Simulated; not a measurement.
# Dielectric response of LiCl (001) films, part 3 of 5

How well do thin rocksalt LiCl (001) films screen a perpendicular field?

Plane-wave DFT, LDA, built-in PAW.

So far. Step 8 (Field on, atoms free, 6 atoms, field -0.05 V/Å): The dipole is -0.0253 e·Å, and the gap on the mesh 5.657 eV. Step 9 (Response with the atoms relaxed, 6 atoms, units 3): The induced dipole is that of a conductor 6.93 Å thick.

## (10) Relaxing the film, 10 atoms, units 5

This step: plane-wave DFT, LDA, built-in PAW.

System of this step: LiCl (001), 5 units. The cell holds 10 atoms: 5 Li and 5 Cl. Cell: a = 3.635 Å, b = 3.635 Å, c = 28.280 Å, α = 90.0°, β = 90.0°, γ = 90.0°. It derives from LiCl (rocksalt LiCl). Vacuum lies along c.

The next thickness, treated alike, so that differences show the interior and the faces cancel.

File input.yaml:

```yaml
crystal:
  lattice:
    - [3.63452886, 0.0, 0.0]
    - [0.0, 3.63452886, 0.0]
    - [0.0, 0.0, 28.28]
  atoms:
    - { symbol: Li, position: [0.5, 0.5, 0.3182461103] }
    - { symbol: Cl, position: [0.0, 0.0, 0.3182461103] }
    - { symbol: Li, position: [0.0, 0.0, 0.4091230552] }
    - { symbol: Cl, position: [0.5, 0.5, 0.4091230552] }
    - { symbol: Li, position: [0.5, 0.5, 0.5] }
    - { symbol: Cl, position: [0.0, 0.0, 0.5] }
    - { symbol: Li, position: [0.0, 0.0, 0.5908769448] }
    - { symbol: Cl, position: [0.5, 0.5, 0.5908769448] }
    - { symbol: Li, position: [0.5, 0.5, 0.6817538897] }
    - { symbol: Cl, position: [0.0, 0.0, 0.6817538897] }
kpoints:
  mp_grid: { grid: [8, 8, 1] }
hamiltonian:
  xc: lda
scf:
  occupations: { method: fixed }
  convergence: { dr2_threshold: 1.0e-09 }
efield:
  axis: 3
  dipole_correction: true
  ramp_position: 0.97
  ramp_width: 0.06
relax:
  f_tol: 0.003
  max_steps: 100
output:
  write_potential: true
  write_density: true
  volumetric_format: npy
```

Command:

```sh
$ dft run input.yaml --threads 4 --pin off --max-ram 6144MiB --backend cpu --events-out ev --progress --plain --runs-dir out
```

Numbers of over 12 decimals in the logs are rounded to 6 here.

The program printed:

```text
[...]
Crystal: 10 atoms, lattice volume = 373.573 Å³
Basis set: ecut = 420 eV, 7223 PW (Γ)
Bands: 35, of which v1, the nominal top of the filled ones, is band 25 counted from 1 (24 counted from 0)
Symmetry: 8 space group operations
k-points: 15 of 64
[...]
- { symbol: Cl, position: [0, 0.0, 0.326316] }
    - { symbol: Li, position: [0, 0.0, 0.412603] }
    - { symbol: Cl, position: [0.5, 0.5, 0.414486] }
    - { symbol: Li, position: [0.5, 0.5, 0.500000] }
    - { symbol: Cl, position: [0, 0.0, 0.500000] }
    - { symbol: Li, position: [0, 0.0, 0.587397] }
    - { symbol: Cl, position: [0.5, 0.5, 0.585514] }
    - { symbol: Li, position: [0.5, 0.5, 0.668421] }
    - { symbol: Cl, position: [0, 0.0, 0.673684] }
[key lines of the parts left out:]
SCF converged after 5 iterations
Free energy (F): -6246.815470 eV
Fermi energy:    -3.219545 eV
Dipole field:    D = 0.000000 V/Å  (p = 0.000000 e·Å, saw-weighted, corrected)
Work function:   Φ+ = 7.1114 eV   Φ− = 7.1114 eV
```

Elapsed: 15 s, on 4 threads of Arm Neoverse V2, shared host; peak memory 0.64 GiB; 59 s of CPU time.

Step by step:

| step | energy less that of the first step (eV) | largest force component (eV/Å) |
| --- | --- | --- |
| 1 | 0.0000 | 0.3770 |
| 2 | -0.0914 | 0.1774 |
| 3 | -0.1350 | 0.1253 |
| 4 | -0.1412 | 0.0038 |
| 5 | -0.1412 | 0.0003 |

Forces are held to the 8 operations that the run works with; a distortion that breaks them can't arise in this run.

The atoms that moved most (Å):

| atom | dx | dy | dz | length |
| --- | --- | --- | --- | --- |
| Li1 | 0.000 | 0.000 | 0.377 | 0.377 |
| Li9 | 0.000 | 0.000 | -0.377 | 0.377 |
| Cl10 | 0.000 | 0.000 | -0.228 | 0.228 |
| Cl2 | 0.000 | 0.000 | 0.228 | 0.228 |
| Cl8 | 0.000 | 0.000 | -0.152 | 0.152 |
| Cl4 | 0.000 | 0.000 | 0.152 | 0.152 |
| Li3 | 0.000 | 0.000 | 0.098 | 0.098 |
| Li7 | 0.000 | 0.000 | -0.098 | 0.098 |

The relaxed structure:

```cif
data_structure
_symmetry_space_group_name_H-M 'P 1'
_symmetry_Int_Tables_number 1
_cell_length_a 3.6345
_cell_length_b 3.6345
_cell_length_c 28.2800
_cell_angle_alpha 90.000
_cell_angle_beta 90.000
_cell_angle_gamma 90.000
_cell_volume 373.57
loop_
_atom_site_label
_atom_site_type_symbol
_atom_site_fract_x
_atom_site_fract_y
_atom_site_fract_z
_atom_site_occupancy
Li1 Li 0.50000 0.50000 0.33158 1
Cl2 Cl 0.00000 0.00000 0.32632 1
Li3 Li 0.00000 0.00000 0.41260 1
Cl4 Cl 0.50000 0.50000 0.41449 1
Li5 Li 0.50000 0.50000 0.50000 1
Cl6 Cl 0.00000 0.00000 0.50000 1
Li7 Li 0.00000 0.00000 0.58740 1
Cl8 Cl 0.50000 0.50000 0.58551 1
Li9 Li 0.50000 0.50000 0.66842 1
Cl10 Cl 0.00000 0.00000 0.67368 1
```

The relaxation took 5 steps and lowered the energy by 0.14 eV; the largest force on the free atoms ends at 2.5e-4 eV/Å.

The gap is 5.71 eV, with the valence edge 7.11 eV and the conduction edge 1.40 eV under the upper vacuum level.

## (11) The relaxed film, single point, 10 atoms, units 5

The next thickness, treated alike, so that differences show the interior and the faces cancel.

input.yaml, the sections that differ from step 10:

```yaml
crystal:
  lattice:
    - [3.63452886, 0.0, 0.0]
    - [0.0, 3.63452886, 0.0]
    - [0.0, 0.0, 28.28]
  atoms:
    - { symbol: Li, position: [0.5, 0.5, 0.3315793945] }
    - { symbol: Cl, position: [0.0, 0.0, 0.3263162631] }
    - { symbol: Li, position: [0.0, 0.0, 0.4126032278] }
    - { symbol: Cl, position: [0.5, 0.5, 0.4144862829] }
    - { symbol: Li, position: [0.5, 0.5, 0.4999999998] }
    - { symbol: Cl, position: [0.0, 0.0, 0.4999999996] }
    - { symbol: Li, position: [0.0, 0.0, 0.5873967745] }
    - { symbol: Cl, position: [0.5, 0.5, 0.5855137164] }
    - { symbol: Li, position: [0.5, 0.5, 0.6684206057] }
    - { symbol: Cl, position: [0.0, 0.0, 0.6736837357] }
output:
  eigenvalues: true
  write_potential: true
  write_density: true
  volumetric_format: npy
  elf: true
# kpoints, hamiltonian, scf, efield: as in step 10
# relax: removed
```

The program printed:

```text
[...]
Crystal: 10 atoms, lattice volume = 373.573 Å³
Basis set: ecut = 420 eV, 7223 PW (Γ)
Bands: 35, of which v1, the nominal top of the filled ones, is band 25 counted from 1 (24 counted from 0)
Symmetry: 8 space group operations
k-points: 15 of 64
[...]
k-point 1: bands = [... 21 lower, -3.4171, -3.4045, -3.3643, -3.2196, 2.7388, 2.7600, 3.8325, 4.1746, ... 6 higher]
  k-point 2: bands = [... 21 lower, -3.5247, -3.4291, -3.3636, -3.2366, 3.1798, 3.1806, 3.9822, 4.1875, ... 6 higher]
  k-point 14: bands = [... 21 lower, -4.3499, -4.3499, -3.9063, -3.9051, 4.3796, 4.4589, 4.7648, 5.0239, ... 6 higher]
[key lines of the parts left out:]
SCF converged after 8 iterations
Free energy (F): -6246.815470 eV
Fermi energy:    -3.219578 eV
Dipole field:    D = 0.000000 V/Å  (p = 0.000000 e·Å, saw-weighted, corrected)
Work function:   Φ+ = 7.1114 eV   Φ− = 7.1114 eV
```

Elapsed: 5.7 s, on 4 threads; peak memory 0.69 GiB.

The gap is 5.71 eV, with the valence edge 7.11 eV and the conduction edge 1.40 eV under the upper vacuum level.

## (12) Single point, 10 atoms, units 5, field 0.1 V/Å

input.yaml: that of step 11 with these lines changed.

```diff
@@ -22,3 +22,3 @@
   occupations: { method: fixed }
-  convergence: { dr2_threshold: 1.0e-09 }
+  convergence: { dr2_threshold: 1.0e-10 }
 efield:
@@ -28,4 +28,4 @@
   ramp_width: 0.06
+  amplitude: 0.1
 output:
-  eigenvalues: true
   write_potential: true
@@ -33,2 +33 @@
   volumetric_format: npy
-  elf: true
```

The program printed:

```text
[...]
Crystal: 10 atoms, lattice volume = 373.573 Å³
Basis set: ecut = 420 eV, 7223 PW (Γ)
Bands: 35, of which v1, the nominal top of the filled ones, is band 25 counted from 1 (24 counted from 0)
Symmetry: 8 space group operations
k-points: 15 of 64
[...]
k-point 0: bands = [... 21 lower, -3.4484, -3.4484, -3.1825, -3.1825, 2.2858, 2.7598, 3.4983, 3.8545, ... 6 higher]
  k-point 1: bands = [... 21 lower, -3.4253, -3.3880, -3.3330, -3.1761, 2.4962, 2.9851, 3.6885, 3.9361, ... 6 higher]
  k-point 2: bands = [... 21 lower, -3.5240, -3.3913, -3.3840, -3.1720, 2.9328, 3.4118, 3.9688, 4.1561, ... 6 higher]
  k-point 14: bands = [... 21 lower, -4.3317, -4.3317, -4.0658, -3.7463, 4.2436, 4.5871, 4.7584, 5.0096, ... 6 higher]
[key lines of the parts left out:]
SCF converged after 10 iterations
Free energy (F): -6246.818607 eV
Fermi energy:    -3.172024 eV
Dipole field:    D = 0.030392 V/Å  (p = 0.062743 e·Å, saw-weighted, corrected)
```

Run time: 5.7 s. Hardware: 4 threads; peak memory 0.68 GiB.

The dipole is 0.0627 e·Å, and the gap on the mesh 5.458 eV.

## (13) Single point, 10 atoms, units 5, field -0.1 V/Å

input.yaml: that of step 12 with these lines changed.

```diff
@@ -28,3 +28,3 @@
   ramp_width: 0.06
-  amplitude: 0.1
+  amplitude: -0.1
 output:
```

The program printed:

```text
[...]
Crystal: 10 atoms, lattice volume = 373.573 Å³
Basis set: ecut = 420 eV, 7223 PW (Γ)
Bands: 35, of which v1, the nominal top of the filled ones, is band 25 counted from 1 (24 counted from 0)
Symmetry: 8 space group operations
k-points: 15 of 64
[...]
k-point 0: bands = [... 21 lower, -3.4484, -3.4484, -3.1825, -3.1825, 2.2858, 2.7598, 3.4983, 3.8545, ... 6 higher]
  k-point 1: bands = [... 21 lower, -3.4253, -3.3880, -3.3330, -3.1761, 2.4962, 2.9851, 3.6885, 3.9361, ... 6 higher]
  k-point 2: bands = [... 21 lower, -3.5240, -3.3913, -3.3840, -3.1720, 2.9328, 3.4118, 3.9688, 4.1561, ... 6 higher]
  k-point 14: bands = [... 21 lower, -4.3317, -4.3317, -4.0658, -3.7463, 4.2436, 4.5871, 4.7584, 5.0096, ... 6 higher]
[key lines of the parts left out:]
SCF converged after 10 iterations
Free energy (F): -6246.818607 eV
Fermi energy:    -3.172024 eV
Dipole field:    D = -0.030392 V/Å  (p = -0.062743 e·Å, saw-weighted, corrected)
```

It took 5.8 s on 4 threads; peak memory 0.68 GiB; 22 s of CPU time.

The dipole is -0.0627 e·Å, and the gap on the mesh 5.458 eV.

## (14) Response with the atoms held, 10 atoms, units 5

This step: plane-wave DFT, LDA, built-in PAW; response to a field along the normal, atoms held.

Local field over the applied field, running mean. From the potentials at -0.1 and 0.1 V/Å; running mean over 2.57 Å, taken twice. Table of local field over applied field by z:

| z (Å) | local field over applied field |
| --- | --- |
| 5 | 0.995 |
| 6 | 0.962 |
| 7 | 0.839 |
| 8 | 0.622 |
| 9 | 0.420 |
| 10 | 0.328 |
| 11 | 0.320 |
| 12 | 0.325 |
| 13 | 0.325 |
| 14 | 0.323 |
| 15 | 0.324 |
| 16 | 0.325 |
| 17 | 0.322 |
| 18 | 0.321 |
| 19 | 0.382 |
| 20 | 0.558 |
| 21 | 0.785 |
| 22 | 0.939 |
| 23 | 0.991 |
| 24 | 0.999 |

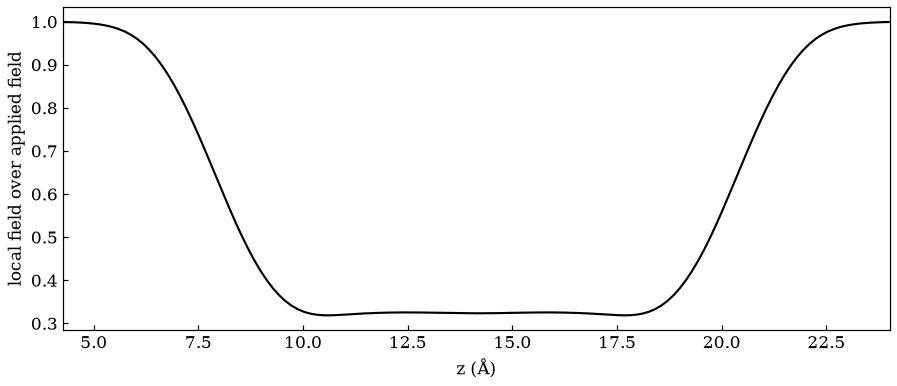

Local field over applied field, plotted against z.

The induced dipole is that of a conductor 8.59 Å thick.

## (15) Relaxing in the field, 10 atoms, units 5, field 0.05 V/Å

This step: plane-wave DFT, LDA, built-in PAW.

The same pair of relaxations in the field for this thickness.

input.yaml: that of step 13 with these lines changed.

```diff
@@ -28,3 +28,6 @@
   ramp_width: 0.06
-  amplitude: -0.1
+  amplitude: 0.05
+relax:
+  f_tol: 0.0006
+  max_steps: 70
 output:
```

The program printed:

```text
[...]
Crystal: 10 atoms, lattice volume = 373.573 Å³
Basis set: ecut = 420 eV, 7223 PW (Γ)
Bands: 35, of which v1, the nominal top of the filled ones, is band 25 counted from 1 (24 counted from 0)
Symmetry: 8 space group operations
k-points: 15 of 64
[...]
- { symbol: Cl, position: [0, 0.0, 0.326200] }
    - { symbol: Li, position: [0, 0.0, 0.412689] }
    - { symbol: Cl, position: [0.5, 0.5, 0.414440] }
    - { symbol: Li, position: [0.5, 0.5, 0.500090] }
    - { symbol: Cl, position: [0, 0.0, 0.499913] }
    - { symbol: Li, position: [0, 0.0, 0.587467] }
    - { symbol: Cl, position: [0.5, 0.5, 0.585458] }
    - { symbol: Li, position: [0.5, 0.5, 0.668510] }
    - { symbol: Cl, position: [0, 0.0, 0.673552] }
[key lines of the parts left out:]
SCF converged after 6 iterations
Free energy (F): -6246.816482 eV
Fermi energy:    -3.217743 eV
Dipole field:    D = 0.019602 V/Å  (p = 0.040468 e·Å, saw-weighted, corrected)
```

Run time: 16 s. Hardware: 4 threads; peak memory 0.62 GiB; 64 s of CPU time.

No atom moved by 0.005 Å in the relaxation.

The relaxation took 6 steps and lowered the energy by 2.3e-4 eV; the largest force on the free atoms ends at 1.2e-4 eV/Å.

The dipole is 0.0405 e·Å, and the gap on the mesh 5.673 eV.

## (16) Field on, atoms free, 10 atoms, units 5, field -0.05 V/Å

The opposite sign, again from the field-free geometry; the difference of the two cancels what relaxes without a field.

input.yaml: that of step 15 with these lines changed.

```diff
@@ -28,3 +28,3 @@
   ramp_width: 0.06
-  amplitude: 0.05
+  amplitude: -0.05
 relax:
```

The program printed:

```text
[...]
Crystal: 10 atoms, lattice volume = 373.573 Å³
Basis set: ecut = 420 eV, 7223 PW (Γ)
Bands: 35, of which v1, the nominal top of the filled ones, is band 25 counted from 1 (24 counted from 0)
Symmetry: 8 space group operations
k-points: 15 of 64
[...]
- { symbol: Cl, position: [0, 0.0, 0.326448] }
    - { symbol: Li, position: [0, 0.0, 0.412533] }
    - { symbol: Cl, position: [0.5, 0.5, 0.414542] }
    - { symbol: Li, position: [0.5, 0.5, 0.499911] }
    - { symbol: Cl, position: [0, 0.0, 0.500087] }
    - { symbol: Li, position: [0, 0.0, 0.587310] }
    - { symbol: Cl, position: [0.5, 0.5, 0.585559] }
    - { symbol: Li, position: [0.5, 0.5, 0.668320] }
    - { symbol: Cl, position: [0, 0.0, 0.673800] }
[key lines of the parts left out:]
SCF converged after 5 iterations
Free energy (F): -6246.816482 eV
Fermi energy:    -3.217748 eV
Dipole field:    D = -0.019599 V/Å  (p = -0.040462 e·Å, saw-weighted, corrected)
```

Wall time 19 s (4 threads); peak memory 0.62 GiB; 73 s of CPU time.

Hardly anything moved in the relaxation; the energy changed by under 0.2 meV an atom.

The relaxation took 7 steps and lowered the energy by 2.3e-4 eV; the largest force on the free atoms ends at 5.2e-5 eV/Å.

The dipole is -0.0405 e·Å, and the gap on the mesh 5.673 eV.

## (17) Response with the atoms relaxed, 10 atoms, units 5

This step: plane-wave DFT, LDA, built-in PAW; response to a field along the normal, atoms relaxed.

Local field over the applied field, running mean. From the potentials at -0.05 and 0.05 V/Å; running mean over 2.57 Å, taken twice. Table of local field over applied field by z:

| z (Å) | local field over applied field |
| --- | --- |
| 5 | 0.994 |
| 6 | 0.922 |
| 7 | 0.750 |
| 8 | 0.521 |
| 9 | 0.358 |
| 10 | 0.140 |
| 11 | 0.0866 |
| 12 | 0.0824 |
| 13 | 0.139 |
| 14 | 0.178 |
| 15 | 0.142 |
| 16 | 0.111 |
| 17 | 0.0655 |
| 18 | 0.113 |
| 19 | 0.302 |
| 20 | 0.448 |
| 21 | 0.703 |
| 22 | 0.869 |
| 23 | 0.988 |
| 24 | 0.999 |

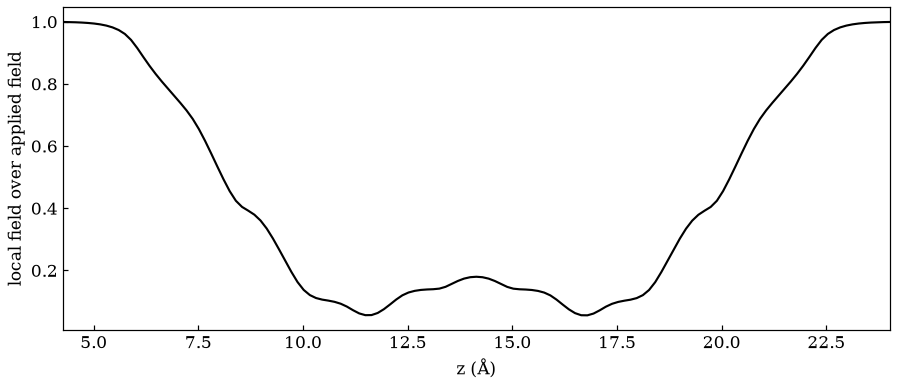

Local field over applied field, plotted against z.

The induced dipole is that of a conductor 11.09 Å thick.

## (18) Relaxation, 16 atoms, units 8

This step: plane-wave DFT, LDA, built-in PAW.

System of this step: LiCl (001), 8 units. The cell holds 16 atoms: 8 Li and 8 Cl. Cell: a = 3.635 Å, b = 3.635 Å, c = 35.990 Å, α = 90.0°, β = 90.0°, γ = 90.0°. It derives from LiCl (rocksalt LiCl). Vacuum lies along c.

The next thickness, treated alike, so that differences show the interior and the faces cancel.

File input.yaml:

```yaml
crystal:
  lattice:
    - [3.63452886, 0.0, 0.0]
    - [0.0, 3.63452886, 0.0]
    - [0.0, 0.0, 35.99]
  atoms:
    - { symbol: Li, position: [0.5, 0.5, 0.2500694637] }
    - { symbol: Cl, position: [0.0, 0.0, 0.2500694637] }
    - { symbol: Li, position: [0.0, 0.0, 0.3214781884] }
    - { symbol: Cl, position: [0.5, 0.5, 0.3214781884] }
    - { symbol: Li, position: [0.5, 0.5, 0.392886913] }
    - { symbol: Cl, position: [0.0, 0.0, 0.392886913] }
    - { symbol: Li, position: [0.0, 0.0, 0.4642956377] }
    - { symbol: Cl, position: [0.5, 0.5, 0.4642956377] }
    - { symbol: Li, position: [0.5, 0.5, 0.5357043623] }
    - { symbol: Cl, position: [0.0, 0.0, 0.5357043623] }
    - { symbol: Li, position: [0.0, 0.0, 0.607113087] }
    - { symbol: Cl, position: [0.5, 0.5, 0.607113087] }
    - { symbol: Li, position: [0.5, 0.5, 0.6785218116] }
    - { symbol: Cl, position: [0.0, 0.0, 0.6785218116] }
    - { symbol: Li, position: [0.0, 0.0, 0.7499305363] }
    - { symbol: Cl, position: [0.5, 0.5, 0.7499305363] }
kpoints:
  mp_grid: { grid: [8, 8, 1] }
hamiltonian:
  xc: lda
scf:
  occupations: { method: fixed }
  convergence: { dr2_threshold: 1.0e-09 }
efield:
  axis: 3
  dipole_correction: true
  ramp_position: 0.97
  ramp_width: 0.06
relax:
  f_tol: 0.003
  max_steps: 100
output:
  write_potential: true
  write_density: true
  volumetric_format: npy
```

The program printed:

```text
[...]
Crystal: 16 atoms, lattice volume = 475.421 Å³
Basis set: ecut = 420 eV, 9225 PW (Γ)
Bands: 56, of which v1, the nominal top of the filled ones, is band 40 counted from 1 (39 counted from 0)
Symmetry: 8 space group operations
k-points: 15 of 64
[...]
- { symbol: Li, position: [0.5, 0.5, 0.533954] }
    - { symbol: Cl, position: [0, 0.0, 0.533728] }
    - { symbol: Li, position: [0, 0.0, 0.601034] }
    - { symbol: Cl, position: [0.5, 0.5, 0.601565] }
    - { symbol: Li, position: [0.5, 0.5, 0.670185] }
    - { symbol: Cl, position: [0, 0.0, 0.668529] }
    - { symbol: Li, position: [0, 0.0, 0.733684] }
    - { symbol: Cl, position: [0.5, 0.5, 0.737893] }
[key lines of the parts left out:]
SCF converged after 5 iterations
Free energy (F): -9995.192825 eV
Fermi energy:    -2.184639 eV
Dipole field:    D = -0.000001 V/Å  (p = -0.000002 e·Å, saw-weighted, corrected)
Work function:   Φ+ = 7.0701 eV   Φ− = 7.0701 eV
```

Wall time 47 s (4 threads); peak memory 0.92 GiB; 3.1 min of CPU time.

The steps of the relaxation:

| step | energy less that of the first step (eV) | largest force component (eV/Å) |
| --- | --- | --- |
| 1 | 0.0000 | 0.3770 |
| 2 | -0.0935 | 0.1782 |
| 3 | -0.1579 | 0.1662 |
| 4 | -0.2027 | 0.0171 |
| 5 | -0.2065 | 0.0132 |
| 6 | -0.2066 | 0.0054 |
| 7 | -0.2066 | 0.0014 |

The run keeps the 8 symmetry operations that it works with, so distortions that break them were not tested.

The atoms that moved most (Å):

| atom | dx | dy | dz | length |
| --- | --- | --- | --- | --- |
| Li1 | 0.000 | 0.000 | 0.585 | 0.585 |
| Li15 | 0.000 | 0.000 | -0.585 | 0.585 |
| Cl2 | 0.000 | 0.000 | 0.433 | 0.433 |
| Cl16 | 0.000 | 0.000 | -0.433 | 0.433 |
| Cl4 | 0.000 | 0.000 | 0.360 | 0.360 |
| Cl14 | 0.000 | 0.000 | -0.360 | 0.360 |
| Li3 | 0.000 | 0.000 | 0.300 | 0.300 |
| Li13 | 0.000 | 0.000 | -0.300 | 0.300 |

The electron's electrostatic potential energy less the highest filled level oscillates, so the rows of the table below give means over windows of 2.37 Å about each position, cut where the curve ends. Its maxima inside the range that stand out by 2 % of the span (Å: eV): 12.0: 0.417, 14.4: 0.480, 16.7: 0.461, 19.3: 0.461, 21.6: 0.480, 24.0: 0.417. Its minima: 10.7: -0.216, 13.2: -0.151, 15.6: -0.166, 17.9: -0.158, 20.4: -0.166, 22.8: -0.151, 25.3: -0.216.

Running mean over 2.57 Å of the planar mean; the ramp of the sawtooth is left out. Electron's electrostatic potential energy less the highest filled level against z; means over each step:

| z (Å) | electron's electrostatic potential energy less the highest filled level (eV) |
| --- | --- |
| 4.59 | 7.07 |
| 6.96 | 6.54 |
| 9.33 | 1.00 |
| 11.70 | 0.149 |
| 14.07 | 0.203 |
| 16.44 | 0.190 |
| 18.81 | 0.188 |
| 21.18 | 0.196 |
| 23.55 | 0.163 |
| 25.92 | 0.248 |
| 28.29 | 5.06 |
| 30.66 | 7.07 |

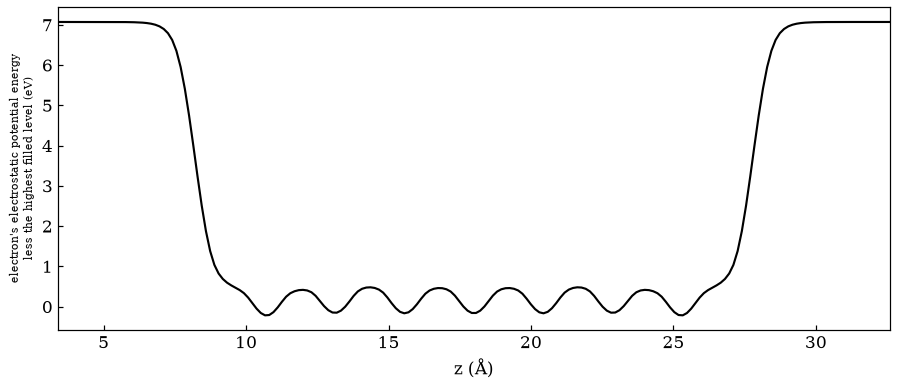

Electron's electrostatic potential energy less the highest filled level against z.

The relaxation took 7 steps and lowered the energy by 0.21 eV; the largest force on the free atoms ends at 0.0014 eV/Å.

The gap is 5.70 eV, with the valence edge 7.07 eV and the conduction edge 1.37 eV under the upper vacuum level.

[end of part 3 of 5]

[Logs are printed without paths, hosts, clocks, repeated set-up lines and the standing remarks that a program may print on its own settings, such as how far it seeks lower states.]

[Hosts, paths, dates, database ids (printed as entryN), source tags and the programs' standing remarks are cut or masked in the printed files.]

[Maps of the electrostatic potential energy from the program leave out the sawtooth potential of an applied field or a dipole correction, so their vacuum need not be flat; planar profiles and work functions include it.]
